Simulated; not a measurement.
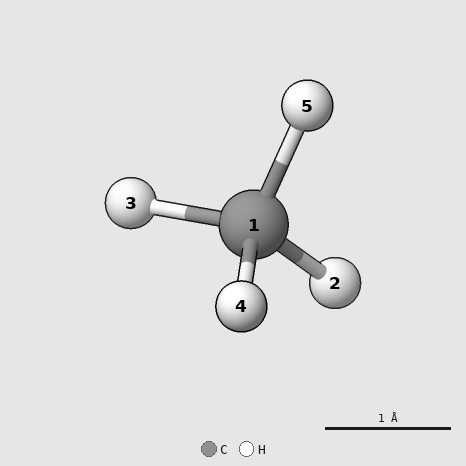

Orthographic view with a scale bar. Computed geometry: PBE0-D4/def2-TZVP optimisation.

Give an XYZ file in the frame of the picture: x to the right, y up, z towards the viewer, origin at the mean of the atomic positions.

```xyz
5
CH4
C    0.00   0.00   0.00
H    0.65  -0.47  -0.74
H   -0.98   0.17  -0.44
H   -0.10  -0.66   0.86
H    0.43   0.95   0.31
```

Time and hardware: the PBE0-D4/def2-TZVP relaxation behind this (5 atoms in its input) took 0.91 s (wall time) on 4 threads of AMD EPYC 7R13. The host was shared, and the program was a development build.
